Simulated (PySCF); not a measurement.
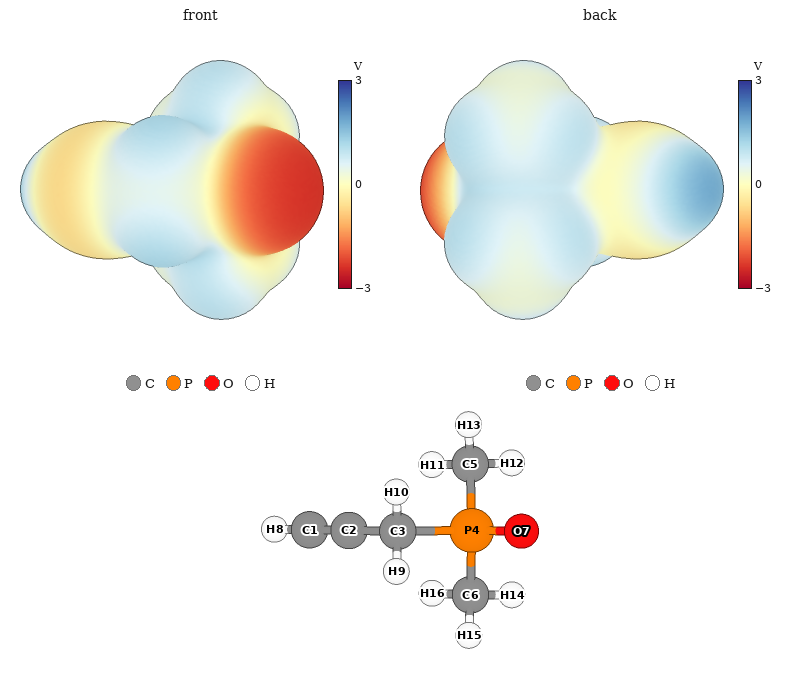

Figure. C₅H₉OP (SMILES C#CCP(C)(C)=O). The electrostatic potential painted on the density surface at 0.002 e/bohr³, seen from the front and from behind; the colour scale runs from red (negative) to blue (positive). The bare structure is drawn below in the same view.

Geometry: GFN2-xTB.

Theory: PySCF, PBE0/pcSseg-1, SCF density, gas phase, non-relativistic.

```json
{"atom": "C", "x (Å)": "1.0654", "y (Å)": "-0.2880", "z (Å)": "2.4903"}
{"atom": "C", "x (Å)": "1.2336", "y (Å)": "0.1202", "z (Å)": "1.3774"}
{"atom": "C", "x (Å)": "1.3906", "y (Å)": "0.5959", "z (Å)": "0.0296"}
{"atom": "P", "x (Å)": "-0.0972", "y (Å)": "0.2649", "z (Å)": "-1.0174"}
{"atom": "C", "x (Å)": "-1.4876", "y (Å)": "1.0395", "z (Å)": "-0.1113"}
{"atom": "C", "x (Å)": "-0.3673", "y (Å)": "-1.5422", "z (Å)": "-0.8913"}
{"atom": "O", "x (Å)": "0.0654", "y (Å)": "0.7510", "z (Å)": "-2.3937"}
{"atom": "H", "x (Å)": "0.9374", "y (Å)": "-0.6389", "z (Å)": "3.4704"}
{"atom": "H", "x (Å)": "2.2393", "y (Å)": "0.1103", "z (Å)": "-0.4624"}
{"atom": "H", "x (Å)": "1.5571", "y (Å)": "1.6778", "z (Å)": "0.0113"}
{"atom": "H", "x (Å)": "-1.5471", "y (Å)": "0.6787", "z (Å)": "0.9106"}
{"atom": "H", "x (Å)": "-2.4098", "y (Å)": "0.8165", "z (Å)": "-0.6442"}
{"atom": "H", "x (Å)": "-1.3342", "y (Å)": "2.1172", "z (Å)": "-0.1174"}
{"atom": "H", "x (Å)": "-1.2785", "y (Å)": "-1.7892", "z (Å)": "-1.4325"}
{"atom": "H", "x (Å)": "0.4705", "y (Å)": "-2.0425", "z (Å)": "-1.3738"}
{"atom": "H", "x (Å)": "-0.4451", "y (Å)": "-1.8622", "z (Å)": "0.1430"}
```

Q: Where is the surface potential most negative and most positive?

A: The most negative region (about −2.3 V) lies over O7, the most positive (about +1.7 V) over H8. O7 is a likely acceptor of a hydrogen bond.

Time and hardware: the PBE0/pcSseg-1 NMR shielding run behind this (16 atoms in its input) needed 91 s of wall time on one thread (processor not recorded).
